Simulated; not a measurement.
# SnPbSe2: properties of a relaxed candidate

This session takes a relaxed cell of SnPbSe2 and sets out to see whether it has a gap, which orbitals make up the states near it and how charge is shared, tighten the relaxation, compute its phonons and get the carriers' masses.

Program: an electronic-structure code. Level of theory: DFT PBE, scalar-relativistic, plane waves, PAW. These are calculated values, not measurements.

1 further run of the same task is left out (set aside as unsound or not needed).

### Step 1. The starting structure

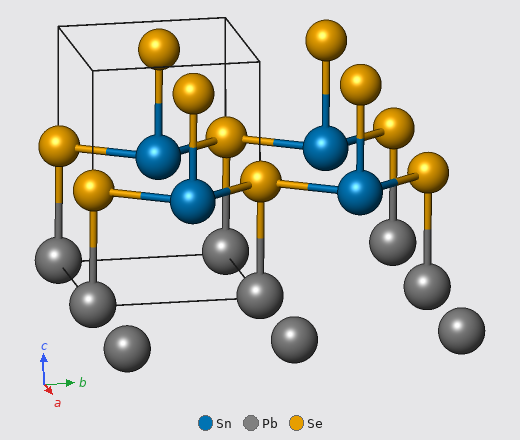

Start, viewed slightly off an axis; tin blue, lead grey, selenium amber. 2×2×1 cells are drawn. Atoms on the faces are drawn again on the opposite ones.

Coordinates:

```
CELL_PARAMETERS angstrom
4.38134 0.00000 -0.00046
0.00000 4.33619 0.00000
-0.05946 0.00000 6.19257
ATOMIC_POSITIONS crystal
Sn 0.47595 0.50000 0.51661
Pb 0.99307 0.00000 0.00755
Se 0.02800 0.00000 0.49742
Se 0.50297 0.50000 0.97842
```

It is the end of an earlier relaxation with the same method, from a generated guess; it needn't be the stable form of this composition. At a tolerance of 0.02 Å it has space group Pm (No. 6); it has 29.41 Å³/atom, an uncorrected energy of -0.50 eV/atom over the elements.

### Step 2. Bands, states and charges

Input file input.yaml:

```yaml
crystal:
  lattice:
    - [4.3813372743, 0.0, -0.0004615101]
    - [0.0, 4.3361904425, 0.0]
    - [-0.0594636417, 0.0, 6.1925745846]
  atoms:
    - { symbol: Sn, position: [0.4759515234, 0.5, 0.5166084096] }
    - { symbol: Pb, position: [0.9930738758, 0.0, 0.0075450541] }
    - { symbol: Se, position: [0.0280012106, 0.0, 0.4974234448] }
    - { symbol: Se, position: [0.5029733902, 0.5, 0.9784230914] }
basis:
  ecutwfc: 420
kpoints:
  mp_grid: { grid: [8, 8, 6] }
  band_path:
    path:
      - [0.0, 0.0, 0.0]
      - [0.0, 0.5, 0.0]
      - [0.0, 0.5, 0.5]
      - [0.0, 0.0, 0.5]
      - [0.0, 0.0, 0.0]
      - [-0.5, 0.0, 0.5]
      - [-0.5, 0.5, 0.5]
      - [0.0, 0.5, 0.0]
      - [-0.5, 0.5, 0.0]
      - [-0.5, 0.0, 0.0]
      - [0.0, 0.0, 0.0]
    npoints: 14
hamiltonian:
  xc: pbe
scf:
  occupations: { method: gaussian, width: 0.01 }
  n_extra_bands: 10
output:
  forces: true
  stress: true
  eigenvalues: true
  populations: true
  dos: { projected: true, de: 0.02, nscf_kmesh: { grid: [10, 10, 8] } }
  bader: true
  write_density: true
  write_potential: true
  elf: true
  volumetric_format: npy
```

The run is started by

```console
$ dft run input.yaml --threads 1 --pin off --max-ram 2560MiB --backend cpu --events-out ev --progress --plain --runs-dir out
```

Log:

```text
Warning: RAYON_NUM_THREADS=1 ignored (pool sized by the plan → 1); use --threads N
scf.n_extra_bands = 10 over 30 filled bands (N_el = 60.0): the run solves 40 bands
Engine: dft, x86_64-unknown-linux-gnu
Pseudopotentials: kind: paw
Pseudopotential: Sn, paw, valence charge 14, recommended cutoff 420 eV (normal), Sn.paw
Pseudopotential: Pb, paw, valence charge 14, recommended cutoff 420 eV (normal), Pb.paw
Pseudopotential: Se, paw, valence charge 16, recommended cutoff 420 eV (normal), Se.paw
Functional definition: PBE
  parameter kappa = 0.804
  parameter beta = 0.06672455060314922
  exchange = pbe_x(kappa = kappa, mu = beta*pi^2/3)
  correlation = pbe_c(beta = beta)
Crystal: 4 atoms, lattice volume = 117.648 Å³
Basis set: ecut = 420 eV, 2317 PW (Γ), exchange–correlation on 60×60×90 points (8 copies of the dense FFT grid, shifted against one another)
Bands: 40, of which v1, the nominal top of the filled ones, is band 30 counted from 1 (29 counted from 0)
Symmetry: 2 space group operations
Space group: Pm (ITA 6), of the structure as read, at distance tolerance 4.9e-5 Å
k-points: 130 of 384 (time reversal used)
Non-local potential: Sn, projectors of the file, l = 0: 2, l = 1: 2, l = 2: 2, l = 3: 2
Non-local potential: Pb, projectors of the file, l = 0: 2, l = 1: 2, l = 2: 2, l = 3: 2
Non-local potential: Se, projectors of the file, l = 0: 2, l = 1: 2, l = 2: 3, l = 3: 1
PAW form: soft (Blöchl's): semilocal exchange-correlation on the pseudo side does not see the compensation charge
PAW one-centre angular grid: Sn, 590 points (default); XC on 64 Gauss nodes
PAW one-centre angular grid: Pb, 590 points (default); XC on 64 Gauss nodes
PAW one-centre angular grid: Se, 590 points (default); XC on 64 Gauss nodes
Initial density: superposition of atomic densities (neutral atoms: chi_scale 0, normalization atom), corrected by the library's trained network
Initial wavefunctions: pseudopotential atomic-orbital guess
Functional: x = pbe(κ = 0.804, μ = 0.2195149727645171), c = pbe(β = 0.06672455060314922)
SCF iter   1: F=—  HF=-28870.775857 eV  |F-HF|=—  |Δ(HF+E_count)|=         —  Δρ=8.91e-4  dr2=2.06e-3  ethr=1.77e-3  ⟨swp⟩=7.9  Hψ=23483  notcnv=0  defer=24
preconditioner: auto → Resta (q_TF=auto, 2.439 Å⁻¹)  ε∞=2.6  [insulator: Δε(μ)=0.192 eV  Ē_g=17.146 eV  σ=0.010 eV  W_gap=1.00  n_scr=28 (ndim 8)  ℏωp=21.7 eV  f_vac=0.025  D(μ)=0.00/eV (n_scr^D=0)  ε∞_Penn≈2.6]
SCF iter   2: F=—  HF=-28870.773810 eV  |F-HF|=—  |Δ(HF+E_count)|=   2.05e-3  Δρ=5.36e-4  dr2=3.95e-4  ethr=3.43e-6  ⟨swp⟩=2.9  Hψ=11515  notcnv=0  defer=407
SCF iter   3: F=—  HF=-28870.773819 eV  |F-HF|=—  |Δ(HF+E_count)|=   8.70e-6  Δρ=1.86e-4  dr2=5.43e-5  ethr=6.58e-7  ⟨swp⟩=2.0  Hψ=9398  notcnv=0  defer=407
SCF iter   4: F=—  HF=-28870.773789 eV  |F-HF|=—  |Δ(HF+E_count)|=   2.96e-5  Δρ=6.13e-5  dr2=4.82e-6  ethr=9.04e-8  ⟨swp⟩=2.0  Hψ=6082  notcnv=0  defer=407
SCF iter   5: F=—  HF=-28870.773792 eV  |F-HF|=—  |Δ(HF+E_count)|=   2.29e-6  Δρ=2.02e-5  dr2=8.04e-7  ethr=8.03e-9  ⟨swp⟩=2.1  Hψ=8234  notcnv=0  defer=407
SCF iter   6: F=-28870.773792 eV  HF=-28870.773792 eV  |F-HF|=9.19e-8  |Δ(HF+E_count)|=   4.12e-7  Δρ=7.16e-6  dr2=7.27e-8  ethr=1.67e-10  ⟨swp⟩=12.6  Hψ=39553  notcnv=0
SCF 1 converged in 6 iterations: F = -28870.773792 eV  dr2 = 7.27e-8
NSCF: frozen V_eff on 141 k-points
NSCF: frozen V_eff on 252 k-points
SCF converged after 6 iterations
Free energy (F): -28870.773792 eV
Harris-Foulkes:  -28870.773792 eV  (|F-HF|=9.19e-8)
Internal energy: -28870.773792 eV  (E = F + TS)
E sigma→0 (E₀):  -28870.773792 eV
Fermi energy:    8.623798 eV
--- Per-component energies (eV) ---
  E_band       = -939.191337
  E_kinetic    = 707.648133
  E_local      = -7053.403540  (includes V_loc(G=0)·N_el)
  E_nonlocal   = -874.513273
  E_hartree    = 3474.357993
  E_xc         = -812.485390
  E_vxc        = -425.095242  (∫ρ·V_xc dr)
  E_paw        = -18358.694821  (= ΣΔE_a)
  E_vpaw       = -242.540315  (= ΣTr[D̂ρ^β])
  E_aug_tail   = -0.001143  (compensation charges beyond the density's cutoff)
  E_ewald      = -5953.681750
  E_smearing   = -0.000000  (= −TS)
  E_closure    = 0.000000  (closes the sum)
  Σ components = -28870.773792   (vs F -28870.773792, Δ=0.00e0)
--- Forces (eV/Å), atoms counted from 1 ---
  atom   1  Sn    -0.00210494     0.00000000    -0.00638541
  atom   2  Pb    -0.00364446     0.00000000    -0.00621698
  atom   3  Se     0.00285746    -0.00000000     0.00399698
  atom   4  Se     0.00287029    -0.00000000     0.00860633
  max |Σ_I F_I| component: 2.16e-5 eV/Å
--- Stress (GPa, compression-positive) ---
       -0.003929      -0.000000      -0.000078
       -0.000000      -0.008970      -0.000000
       -0.000078      -0.000000       0.005540
  P = ⅓ Tr σ = -0.0025 GPa (-0.025 kbar)
--- Band table (eV; the first three rows and the last of 130) ---
  k-point 0: bands = ["-39.0175", "-39.0171", "-39.0114", "-39.0098", "-39.0070", "-39.0051", "-39.0048", "-39.0039", "-38.9972", "-38.9951", "-13.0919", "-13.0853", "-13.0810", "-13.0719", "-13.0717", "-8.6894", "-8.6490", "-8.6270", "-8.6196", "-8.6188", "-5.1339", "-3.9527", "1.1315", "2.8737", "3.6353", "5.1289", "5.1355", "6.4210", "6.4328", "6.4663", "11.5481", "12.4763", "12.5727", "12.6964", "13.6141", "13.6667", "14.0358", "14.7695", "14.7796", "14.8293"]
  k-point 1: bands = ["-39.0175", "-39.0171", "-39.0114", "-39.0098", "-39.0070", "-39.0051", "-39.0048", "-39.0039", "-38.9972", "-38.9951", "-13.0916", "-13.0853", "-13.0810", "-13.0719", "-13.0718", "-8.6861", "-8.6490", "-8.6270", "-8.6198", "-8.6189", "-5.0730", "-4.0478", "1.0203", "2.6527", "4.1152", "5.2017", "5.2192", "6.3272", "6.3324", "6.8418", "11.5204", "11.6103", "12.5365", "12.6136", "13.3843", "13.4834", "13.5580", "14.3522", "15.1268", "15.1810"]
  k-point 2: bands = ["-39.0175", "-39.0171", "-39.0114", "-39.0098", "-39.0070", "-39.0051", "-39.0048", "-39.0039", "-38.9972", "-38.9951", "-13.0910", "-13.0851", "-13.0810", "-13.0719", "-13.0718", "-8.6796", "-8.6489", "-8.6270", "-8.6200", "-8.6192", "-4.9004", "-4.2888", "0.8777", "2.2956", "5.1317", "5.4046", "5.5407", "6.0690", "6.0746", "7.4546", "10.1677", "11.7296", "12.0189", "12.5622", "12.6579", "13.1766", "13.2091", "13.7573", "16.1165", "16.1823"]
  k-point 129: bands = ["-39.0175", "-39.0170", "-39.0114", "-39.0098", "-39.0070", "-39.0050", "-39.0048", "-39.0039", "-38.9973", "-38.9950", "-13.0965", "-13.0812", "-13.0760", "-13.0752", "-13.0682", "-8.7152", "-8.6343", "-8.6292", "-8.6273", "-8.5999", "-3.9671", "-3.8999", "0.2816", "1.6608", "4.0423", "4.0583", "4.2826", "4.3081", "7.4104", "7.4988", "10.1080", "10.1137", "12.8849", "12.9177", "13.1570", "13.1811", "15.5608", "15.5697", "15.9285", "15.9440"]
--- Löwdin populations: 4 sites ---
  site symbol       q [e]
     0     Sn     13.6340
     1     Pb     13.5427
     2     Se     16.3512
     3     Se     16.3676
  spilling = 0.001741 (of n_electrons = 60.000000)
--- Bader charges: 4 sites ---
  site symbol  charge [e]  shift [e]
     0     Sn      0.8435     0.0000
     1     Pb      0.8898     0.0000
     2     Se     -0.8641     0.0000
     3     Se     -0.8692     0.0000
  estimated error of the sums over rays = 3.0e-4 e
```

Wall time 3.2 min (1 thread of Intel Xeon Platinum 8259CL at 2.50GHz (Skylake/Cascade Lake), shared host); peak memory 1 GiB.

Per atom:

```tsv
atom	Löwdin electrons	Bader charge (e)	Bader volume (Å³)
Sn1	13.63	+0.84	26.1
Pb2	13.54	+0.89	26.7
Se3	16.35	-0.86	32.5
Se4	16.37	-0.87	32.3
```

From bands.tsv, the levels nearest the gap at the path's corners, in eV from the valence-band top:

| point | band 27 | band 28 | band 29 | band 30 | band 31 | band 32 | band 33 | band 34 |
| --- | --- | --- | --- | --- | --- | --- | --- | --- |
| Γ | -3.42 | -2.13 | -2.12 | -2.09 | 2.99 | 3.92 | 4.02 | 4.14 |
| Z | -2.11 | -1.94 | -1.06 | -0.71 | 0.96 | 1.03 | 1.84 | 1.87 |
| D | -1.84 | -1.81 | -0.66 | -0.03 | 0.19 | 0.24 | 1.39 | 1.42 |
| B | -2.79 | -2.73 | -2.01 | -1.56 | 1.68 | 2.32 | 3.26 | 4.12 |
| Γ | -3.42 | -2.13 | -2.12 | -2.09 | 2.99 | 3.92 | 4.02 | 4.14 |
| A | -1.81 | -1.76 | -0.72 | -0.02 | 0.16 | 0.49 | 1.37 | 1.44 |
| E | -4.27 | -4.25 | -1.14 | -1.06 | 1.55 | 1.56 | 4.33 | 4.36 |
| Z | -2.11 | -1.94 | -1.06 | -0.71 | 0.96 | 1.03 | 1.84 | 1.87 |
| C2 | -3.46 | -3.43 | -3.40 | -3.29 | 3.04 | 3.06 | 4.96 | 5.06 |
| Y2 | -2.16 | -1.82 | -1.08 | -0.59 | 0.99 | 1.11 | 1.71 | 2.02 |
| Γ | -3.42 | -2.13 | -2.12 | -2.09 | 2.99 | 3.92 | 4.02 | 4.14 |

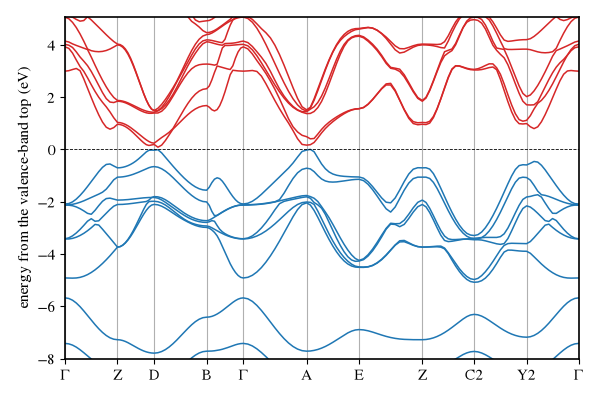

Bands along the path; filled bands blue, empty bands red. Deeper bands lie below the window drawn.

States per cell in windows of 1 eV, from dos.tsv and pdos.tsv (zero at the valence-band top):

| from | to | total | Sn 5s | Sn 5p | Pb 6p | Se 4p |
| --- | --- | --- | --- | --- | --- | --- |
| -8 | -7 | 1.29 | 0.66 | 0.01 | 0.01 | 0.31 |
| -7 | -6 | 0.98 | 0.65 | 0.01 | 0.01 | 0.21 |
| -6 | -5 | 0.03 | 0.02 | 0.00 | 0.00 | 0.01 |
| -5 | -4 | 1.28 | 0.02 | 0.25 | 0.26 | 0.72 |
| -4 | -3 | 3.14 | 0.04 | 0.49 | 0.48 | 2.05 |
| -3 | -2 | 4.02 | 0.07 | 0.40 | 0.40 | 3.02 |
| -2 | -1 | 2.65 | 0.17 | 0.22 | 0.16 | 1.86 |
| -1 | 0 | 0.91 | 0.17 | 0.11 | 0.03 | 0.54 |
| 0 | 1 | 0.57 | 0.01 | 0.19 | 0.21 | 0.07 |
| 1 | 2 | 2.53 | 0.03 | 0.96 | 0.97 | 0.31 |
| 2 | 3 | 2.90 | 0.03 | 1.03 | 1.02 | 0.56 |
| 3 | 4 | 3.87 | 0.02 | 1.14 | 1.17 | 0.93 |
| 4 | 5 | 2.12 | 0.01 | 0.54 | 0.58 | 0.64 |
| 5 | 6 | 1.89 | 0.00 | 0.18 | 0.22 | 0.20 |

A further 46 or so states lie below the table's range.

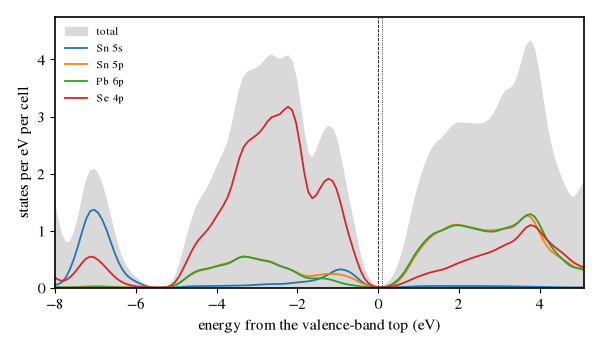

Total and projected density of states, smoothed over about 0.40 eV. The dotted line marks the lowest empty level found on the path.

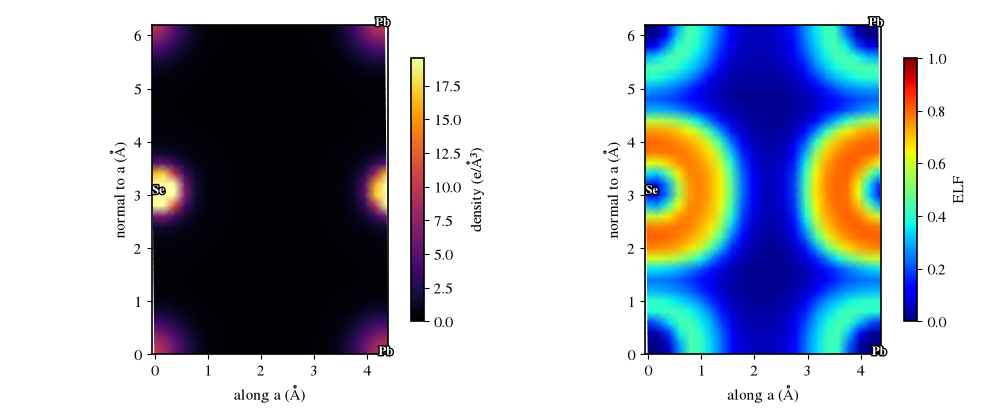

Density (left) and ELF (right) in a lattice plane of the grid's cell (edges 4.38 and 6.19 Å, at 0.000 of the third edge), which holds Pb and Se. Only atoms in the plane are labelled; the density scale stops at 19.54 e/Å³. Both are smooth fields of the valence electrons: close to the nuclei they are not physical.

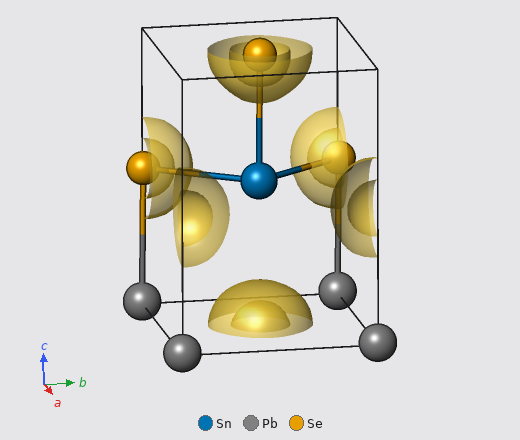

Surface of ELF = 0.75, drawn in one cell.

Outside the cores ELF peaks at 0.81 in the shell around Se, 0.9 Å from Se.

### Step 3. The same system, input altered

Input file input.yaml:

```yaml
crystal:
  lattice:
    - [2.31850291, 0.0, -0.00024422]
    - [0.0, 2.29461225, 0.0]
    - [-0.03146679, 0.0, 3.27696804]
  atoms:
    - { symbol: Sn, position: [0.4759515234, 0.5, 0.5166084096] }
    - { symbol: Pb, position: [0.9930738758, 0.0, 0.0075450541] }
    - { symbol: Se, position: [0.0280012106, 0.0, 0.4974234448] }
    - { symbol: Se, position: [0.5029733902, 0.5, 0.9784230914] }
basis:
  ecutwfc: 420
kpoints:
  mp_grid: { grid: [8, 8, 6] }
hamiltonian:
  xc: pbe
scf:
  occupations: { method: gaussian, width: 0.01 }
  max_iter: 80
output:
  forces: true
  eigenvalues: true
  stress: true
```

The run is started by

```console
$ dft run input.yaml --threads 1 --pin off --max-ram 2560MiB --backend cpu --events-out ev --progress --plain --runs-dir out
```

Log, shortened:

```text
Warning: RAYON_NUM_THREADS=1 ignored (pool sized by the plan → 1); use --threads N
[...]
Pseudopotentials: kind: paw
Pseudopotential: Sn, paw, valence charge 14, recommended cutoff 420 eV (normal), Sn.paw
Pseudopotential: Pb, paw, valence charge 14, recommended cutoff 420 eV (normal), Pb.paw
Pseudopotential: Se, paw, valence charge 16, recommended cutoff 420 eV (normal), Se.paw
Functional definition: PBE
[...]
Crystal: 4 atoms, lattice volume = 17.434 Å³
[...]
--- Forces (eV/Å), atoms counted from 1 ---
  atom   1  Sn    42.68114308     0.00000000   -50.68164714
  atom   2  Pb     0.33955192     0.00000000     4.50525276
  atom   3  Se   -39.16912725     0.00000000     3.30060901
  atom   4  Se    -3.85160715     0.00000000    42.87599462
[...]
--- Stress (GPa, compression-positive) ---
     5421.570428       0.000000      56.562380
        0.000000    5500.625977       0.000000
       56.562375       0.000000    5481.603052
  P = ⅓ Tr σ = 5467.9332 GPa (54679.332 kbar)
--- Band table (eV; the first three rows and the last of 130) ---
[...]
```

It took 35 s on 1 thread of Intel Xeon Platinum 8259CL at 2.50GHz (Skylake/Cascade Lake), shared host; peak memory 0.41 GiB.

### Step 4. A look at that input

The program finished normally. It gives a pressure of 5468 GPa and a largest force of 66.3 eV/Å, far from the sound run.

The structure is shrunk by the factor 0.529 between bohr and ångström. The shortest distance in the input is 1.51 Å, between atoms 1 (Sn) and 4 (Se).

What to do: remove the wrong conversion.

```tsv
run	ending	energy change	pressure (GPa)	gap (eV)	force (eV/Å)	cycles	time
step 2	converged	0	0.0	0.19	0.01	6	3.2 min
altered	converged	+77.76 eV/atom	5467.9	0.00	66.26	11	35 s
```

Changing the structure moves the energy by +77.76 eV/atom, and the pressure goes from 0.0 to 5467.9 GPa, the gap on the mesh closes (it was 0.19 eV) and the largest force goes from 0.01 to 66.26 eV/Å.

(Part 1 of 3 ends here.)
